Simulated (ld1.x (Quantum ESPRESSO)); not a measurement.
# Sc: generating and testing a PAW potential, part 2 of 2

Aim: build the potential from the settings below, then test how well it stands in for the atom: other configurations, scattering, ghost states and the plane-wave cutoff that it needs.

ld1.x (Quantum ESPRESSO) 7.5; LDA (PW92), scalar-relativistic. Earlier steps stand in the parts before.

## 3. Testing the new file in other configurations

Input file Sc.test.in:

```
 &input
   title='Sc', zed=21., rel=1, dft='PW', iswitch=2,
   config='[Ar] 3d1 4s2 4p0'
 /
 &test
   file_pseudo='Sc.UPF', nconf=10,
   configts(1)='3s2 3p6 3d1 4s2 4p0',
   configts(2)='3s2 3p6 3d1 4s1 4p0',
   configts(3)='3s2 3p6 3d1 4s0 4p0',
   configts(4)='3s2 3p6 3d0 4s0 4p0',
   configts(5)='3s1 3p6 3d1 4s2 4p0',
   configts(6)='3s2 3p5 3d1 4s2 4p0',
   configts(7)='3s2 3p6 3d1 4s0 4p2',
   configts(8)='3s2 3p6 3d2 4s0 4p0',
   configts(9)='3s2 3p6 3d1 4s2 4p0', lsdts(9)=1,
   configts(10)='3s2 3p6 3d1 4s1 4p0', lsdts(10)=1
 /
```

Run with:

```bash
$ ld1.x < Sc.test.in > Sc.test.out
```

Sc.test.out, the pseudopotential blocks, each with the warnings that came before it:

```text
     ---------------------- Testing the pseudopotential ----------------------

     Sc
     scalar relativistic calculation

     atomic number is 21.00   valence charge is 11.00
     dft =SLA  PW   NOGX NOGC   lsd =0 sic =0 latt =0  beta=0.20 tr2=1.0E-14
     mesh =1173 r(mesh) = 100.03074 xmin = -7.00 dx = 0.01250

     n l     nl             e AE (Ry)        e PS (Ry)    De AE-PS (Ry)
     1 0     3S   1( 2.00)       -4.02138       -4.02136       -0.00002
     2 1     3P   1( 6.00)       -2.46714       -2.46713       -0.00001
     3 2     3D   1( 1.00)       -0.25182       -0.25176       -0.00006
     2 0     4S   1( 2.00)       -0.31549       -0.31549       -0.00000
     3 1     4P   1( 0.00)       -0.11174       -0.11174       -0.00000

     eps = 7.5E-16  iter =  6

     Etot =   -1524.639447 Ry,    -762.319723 Ha,  -20743.776439 eV
     Etotps =  -153.068778 Ry,     -76.534389 Ha,   -2082.606821 eV

     Ekin =     112.365743 Ry,      56.182871 Ha,    1528.813812 eV
     Encl =    -264.452387 Ry,    -132.226193 Ha,   -3598.058019 eV
     Ehrt =      73.205575 Ry,      36.602787 Ha,     996.012583 eV
     Ecxc =     -74.187709 Ry,     -37.093854 Ha,   -1009.375197 eV
     (Ecc =     -20.872492 Ry,     -10.436246 Ha,    -283.984725 eV)

     ---------------------- End of pseudopotential test ----------------------

     ---------------------- Testing the pseudopotential ----------------------

     Sc
     [...]
     n l     nl             e AE (Ry)        e PS (Ry)    De AE-PS (Ry)
     1 0     3S   1( 2.00)       -4.54185       -4.54208        0.00023
     2 1     3P   1( 6.00)       -2.98691       -2.98705        0.00014
     3 2     3D   1( 1.00)       -0.75184       -0.75102       -0.00082
     2 0     4S   1( 1.00)       -0.73155       -0.73161        0.00006
     3 1     4P   1( 0.00)       -0.47563       -0.47564        0.00001

     eps = 5.4E-15  iter = 17

     Etot =   -1524.120473 Ry,    -762.060237 Ha,  -20736.715438 eV
     Etotps =  -152.549743 Ry,     -76.274871 Ha,   -2075.544985 eV
     dEtot_ae =       0.518974 Ry
     dEtot_ps =       0.519035 Ry,   Delta E=      -0.000061 Ry

     [...]
     ---------------------- End of pseudopotential test ----------------------

     ---------------------- Testing the pseudopotential ----------------------

     Sc
     [...]
     n l     nl             e AE (Ry)        e PS (Ry)    De AE-PS (Ry)
     1 0     3S   1( 2.00)       -5.15690       -5.15753        0.00063
     2 1     3P   1( 6.00)       -3.59932       -3.59979        0.00047
     3 2     3D   1( 1.00)       -1.33244       -1.33057       -0.00187
     2 0     4S   1( 0.00)       -1.16411       -1.16444        0.00033
     3 1     4P   1( 0.00)       -0.85365       -0.85384        0.00019

     eps = 7.6E-15  iter = 16

     Etot =   -1523.168288 Ry,    -761.584144 Ha,  -20723.760300 eV
     Etotps =  -151.597357 Ry,     -75.798678 Ha,   -2062.587114 eV
     dEtot_ae =       1.471159 Ry
     dEtot_ps =       1.471421 Ry,   Delta E=      -0.000262 Ry

     [...]
     ---------------------- End of pseudopotential test ----------------------

     ---------------------- Testing the pseudopotential ----------------------

     Sc
     [...]
     n l     nl             e AE (Ry)        e PS (Ry)    De AE-PS (Ry)
     1 0     3S   1( 2.00)       -6.33555       -6.32886       -0.00669  !
     2 1     3P   1( 6.00)       -4.75073       -4.74978       -0.00095
     3 2     3D   1( 0.00)       -2.39133       -2.40697        0.01564  !
     2 0     4S   1( 0.00)       -1.81793       -1.80631       -0.01163  !
     3 1     4P   1( 0.00)       -1.43300       -1.43286       -0.00014

     eps = 3.4E-15  iter = 12

     Etot =   -1521.323950 Ry,    -760.661975 Ha,  -20698.666805 eV
     Etotps =  -149.748760 Ry,     -74.874380 Ha,   -2037.435670 eV
     dEtot_ae =       3.315497 Ry
     dEtot_ps =       3.320018 Ry,   Delta E=      -0.004521 Ry

     [...]
     ---------------------- End of pseudopotential test ----------------------

     Warning: n=3, l=2 expected 0 nodes, found 1
     ---------------------- Testing the pseudopotential ----------------------

     Sc
     [...]
     n l     nl             e AE (Ry)        e PS (Ry)    De AE-PS (Ry)
     1 0     3S   1( 1.00)       -5.08246       -5.08406        0.00160
     2 1     3P   1( 6.00)       -3.49935       -3.50081        0.00145
     3 2     3D   1( 1.00)       -1.16428       -1.16674        0.00246
     2 0     4S   1( 2.00)       -0.86091       -0.86103        0.00012
     3 1     4P   1( 0.00)       -0.56578       -0.56562       -0.00016

     eps = 7.5E-15  iter = 13

     Etot =   -1520.106604 Ry,    -760.053302 Ha,  -20682.103966 eV
     Etotps =  -148.534715 Ry,     -74.267357 Ha,   -2020.917748 eV
     dEtot_ae =       4.532843 Ry
     dEtot_ps =       4.534063 Ry,   Delta E=      -0.001220 Ry

     [...]
     ---------------------- End of pseudopotential test ----------------------

     ---------------------- Testing the pseudopotential ----------------------

     Sc
     [...]
     n l     nl             e AE (Ry)        e PS (Ry)    De AE-PS (Ry)
     1 0     3S   1( 2.00)       -5.05293       -5.05470        0.00178
     2 1     3P   1( 5.00)       -3.47244       -3.47390        0.00146
     3 2     3D   1( 1.00)       -1.14228       -1.14173       -0.00056
     2 0     4S   1( 2.00)       -0.85874       -0.85894        0.00019
     3 1     4P   1( 0.00)       -0.56470       -0.56458       -0.00013

     eps = 1.0E-14  iter = 17

     Etot =   -1521.688422 Ry,    -760.844211 Ha,  -20703.625694 eV
     Etotps =  -150.116756 Ry,     -75.058378 Ha,   -2042.442518 eV
     dEtot_ae =       2.951025 Ry
     dEtot_ps =       2.952022 Ry,   Delta E=      -0.000997 Ry

     [...]
     ---------------------- End of pseudopotential test ----------------------

     ---------------------- Testing the pseudopotential ----------------------

     Sc
     [...]
     n l     nl             e AE (Ry)        e PS (Ry)    De AE-PS (Ry)
     1 0     3S   1( 2.00)       -4.20397       -4.20463        0.00067
     2 1     3P   1( 6.00)       -2.64832       -2.64885        0.00053
     3 2     3D   1( 1.00)       -0.41258       -0.41141       -0.00117
     2 0     4S   1( 0.00)       -0.41246       -0.41255        0.00009
     3 1     4P   1( 2.00)       -0.18810       -0.18812        0.00002

     eps = 8.5E-16  iter = 12

     Etot =   -1524.211483 Ry,    -762.105742 Ha,  -20737.953693 eV
     Etotps =  -152.640732 Ry,     -76.320366 Ha,   -2076.782964 eV
     dEtot_ae =       0.427964 Ry
     dEtot_ps =       0.428046 Ry,   Delta E=      -0.000082 Ry

     [...]
     ---------------------- End of pseudopotential test ----------------------

     ---------------------- Testing the pseudopotential ----------------------

     Sc
     [...]
     n l     nl             e AE (Ry)        e PS (Ry)    De AE-PS (Ry)
     1 0     3S   1( 2.00)       -4.23564       -4.23875        0.00311
     2 1     3P   1( 6.00)       -2.69498       -2.69905        0.00407
     3 2     3D   1( 2.00)       -0.52740       -0.52591       -0.00150
     2 0     4S   1( 0.00)       -0.63070       -0.63203        0.00134
     3 1     4P   1( 0.00)       -0.39859       -0.39974        0.00115

     eps = 1.6E-15  iter = 23

     Etot =   -1524.072915 Ry,    -762.036457 Ha,  -20736.068376 eV
     Etotps =  -152.499495 Ry,     -76.249748 Ha,   -2074.861333 eV
     dEtot_ae =       0.566532 Ry
     dEtot_ps =       0.569283 Ry,   Delta E=      -0.002751 Ry

     [...]
     ---------------------- End of pseudopotential test ----------------------

     ---------------------- Testing the pseudopotential ----------------------

     Sc
     [...]
     n l     nl             e AE (Ry)        e PS (Ry)    De AE-PS (Ry)
     1 0     3S   1( 1.00)       -4.04317       -4.04303       -0.00014
     2 1     3P   1( 3.00)       -2.48900       -2.48976        0.00076
     3 2     3D   1( 1.00)       -0.27141       -0.27102       -0.00039
     2 0     4S   1( 1.00)       -0.32441       -0.32437       -0.00004
     3 1     4P   1( 0.00)       -0.11613       -0.11620        0.00007
     1 0     3S   2( 1.00)       -3.98889       -3.98860       -0.00030
     2 1     3P   2( 3.00)       -2.43502       -2.43503        0.00002
     3 2     3D   2( 0.00)       -0.22460       -0.22777        0.00317
     2 0     4S   2( 1.00)       -0.30422       -0.30434        0.00012
     3 1     4P   2( 0.00)       -0.10640       -0.10644        0.00004

     eps = 8.4E-15  iter = 12

     Etot =   -1524.651162 Ry,    -762.325581 Ha,  -20743.935826 eV
     Etotps =  -153.079616 Ry,     -76.539808 Ha,   -2082.754278 eV
     dEtot_ae =      -0.011715 Ry
     dEtot_ps =      -0.010838 Ry,   Delta E=      -0.000877 Ry

     [...]
     ---------------------- End of pseudopotential test ----------------------

     ---------------------- Testing the pseudopotential ----------------------

     Sc
     [...]
     n l     nl             e AE (Ry)        e PS (Ry)    De AE-PS (Ry)
     1 0     3S   1( 1.00)       -4.56731       -4.56679       -0.00052
     2 1     3P   1( 3.00)       -3.01305       -3.01372        0.00067
     3 2     3D   1( 1.00)       -0.78232       -0.78078       -0.00153
     2 0     4S   1( 1.00)       -0.76464       -0.76463       -0.00001
     3 1     4P   1( 0.00)       -0.50125       -0.50140        0.00015
     1 0     3S   2( 1.00)       -4.50273       -4.50242       -0.00031
     2 1     3P   2( 3.00)       -2.94658       -2.94644       -0.00013
     3 2     3D   2( 0.00)       -0.70280       -0.70519        0.00239
     2 0     4S   2( 0.00)       -0.66800       -0.66808        0.00008
     3 1     4P   2( 0.00)       -0.42212       -0.42215        0.00003

     eps = 1.3E-15  iter = 11

     Etot =   -1524.162468 Ry,    -762.081234 Ha,  -20737.286812 eV
     Etotps =  -152.590773 Ry,     -76.295387 Ha,   -2076.103232 eV
     dEtot_ae =       0.476979 Ry
     dEtot_ps =       0.478005 Ry,   Delta E=      -0.001026 Ry

     [...]
     ---------------------- End of pseudopotential test ----------------------
```

Excitation and ionisation energies from 3s2 3p6 3d1 4s2 4p0, with the error of the potential. Spin-polarised rows fill open shells by Hund's rule and count from the unpolarised reference. A star marks tests that logged a warning.

| valence configuration | charge | ΔE all-electron (eV) | error AE − PS (meV) |
| --- | --- | --- | --- |
| 3s2 3p6 3d1 4s1 4p0 | +1 | 7.061 | -0.8 |
| 3s2 3p6 3d1 4s0 4p0 | +2 | 20.016 | -3.6 |
| 3s2 3p6 3d0 4s0 4p0 | +3 | 45.110 | -62 |
| 3s1 3p6 3d1 4s2 4p0 * | +1 | 61.672 | -17 |
| 3s2 3p5 3d1 4s2 4p0 | +1 | 40.151 | -14 |
| 3s2 3p6 3d1 4s0 4p2 | 0 | 5.823 | -1.1 |
| 3s2 3p6 3d2 4s0 4p0 | +1 | 7.708 | -37 |
| 3s2 3p6 3d1 4s2 4p0 (spin-polarised) | 0 | -0.159 | -12 |
| 3s2 3p6 3d1 4s1 4p0 (spin-polarised) | +1 | 6.490 | -14 |

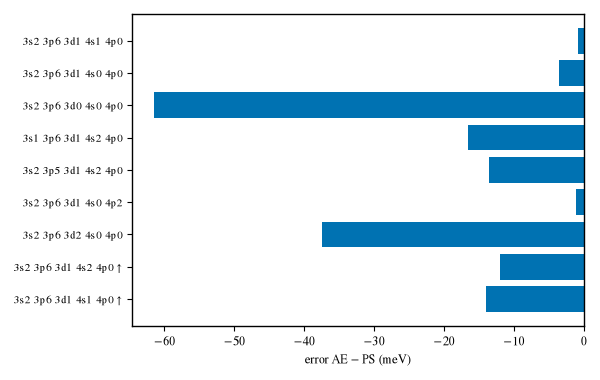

Error of the potential in each test configuration; ↑ marks spin-polarised tests.

## 4. Logarithmic derivatives

Taken from the files of the generation run. The phase is arctan(r·u′/u) with u = r·R, unwrapped, with energies in Ry. A pole is an energy at which the radial function vanishes at the test radius. The pseudo phase is shifted by a multiple of π to meet the all-electron one at the reference energy. Levels narrower than the energy grid can be missing from the poles. Left out: s, p, where the overlap operator is not positive , so their phases aren't trusted. The last column is the largest difference on the grid between −1 and +1 Ry.

| channel | radius (bohr) | reference (Ry) | poles AE | poles PS | window around the reference with phases within 0.05 rad (Ry) | largest difference near zero (rad) |
| --- | --- | --- | --- | --- | --- | --- |
| d | 3.32 | -0.25 | -0.11, 2.70 | -0.11, 2.68 | below 4.2 | 0.002 |

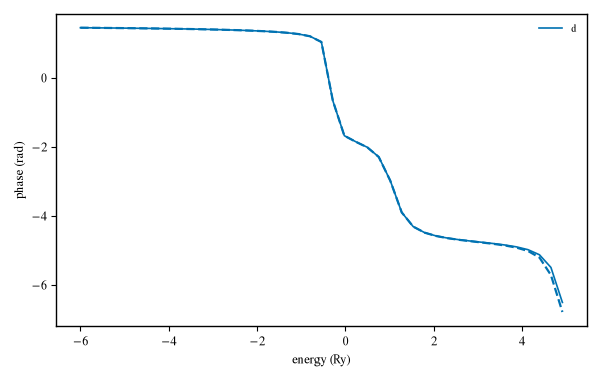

Phases by channel: all-electron solid, pseudo dashed.

## 5. Plane-wave convergence, by spherical Bessel functions

This step uses the generator's waves and projectors in a separate script. Basis: spherical Bessel functions vanishing at 20 bohr, q² up to the cutoff; potential fixed at the reference.

No cutoffs are read. The overlap operator is not positive in s, p (lowest eigenvalue -3.123), so the test is not defined there. The ghost test is not conclusive.

## 6. Summary of results

The summary covers parts 1 to 2.

```
                                                quantity                             value
                                                 cutoffs                    not determined
                                            bound ghosts                    not determined
         largest test error (AE − PS), unpolarised tests  -62 meV, for 3s2 3p6 3d0 4s0 4p0
largest phase difference near zero energy, channels read                         0.002 rad
         lowest eigenvalue of the overlap (Bessel basis)                        -3.123 (s)
```

The overlap operator is not positive definite in s, p, so a plane-wave run would break down once the basis is large enough. By total energies transferability is fair: the largest error is 62 meV on 45.1 eV, for 3s2 3p6 3d0 4s0 4p0. That test lies far up in energy; among those under 40 eV, nearer to bonding, the largest error is 37 meV. No cutoffs are read. Ghosts could not be judged. Near zero energy the phases of the channels with partial waves that could be evaluated agree within 0.002 rad. All of this concerns the isolated atom, not yet a solid.

Time and hardware: the calculation behind this took 5.1 s of wall time on one thread (processor not recorded).
